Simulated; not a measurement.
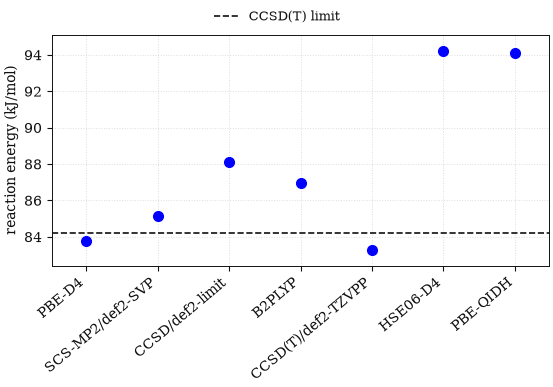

Electronic reaction energy of InCl₃ ([Cl][In]([Cl])[Cl]) + CH₄O (CO) → CH₃Cl₂InO (C[O][In]([Cl])[Cl]) + HCl (Cl) (SMILES in brackets) at several levels (functionals in def2-TZVPP unless a basis is named), isolated molecules at PBE0-D4 triple-zeta geometries, minima by their frequencies, no zero-point or thermal terms. The line is frozen-core CCSD(T) at the basis limit (MP2 extrapolated from triple and quadruple zeta, plus CCSD(T) less MP2 in a smaller set). B2PLYP and PBE-QIDH hold a correlation term that converges slowly with the basis, so part of the distance to the limit is basis error. No dispersion term is added to B2PLYP and PBE-QIDH. The distance of SCS-MP2/def2-SVP and CCSD(T)/def2-TZVPP to the limit includes basis error. Core potentials past Kr.

Question: Which level comes closest to the line (CCSD(T) limit), and which misses most?

Answer: Closest PBE-D4 (83.8 kJ/mol), against 84.2 kJ/mol; farthest HSE06-D4 (94.2 kJ/mol).

Question: What do zero-point energy and temperature add?

Answer: Zero-point change −11.8 kJ/mol; at 298.15 K and 1 bar the CCSD(T) limit plus thermal terms gives an enthalpy of reaction of 75.4 and a free energy of 72.3 kJ/mol (harmonic PBE0-D4 modes, ideal gas).

Known limits of this run: outer-core shells are correlated without core-valence functions, which makes the correlated values less sure; spin-orbit coupling is left out, and with In it can shift these values; one conformer of each flexible molecule.
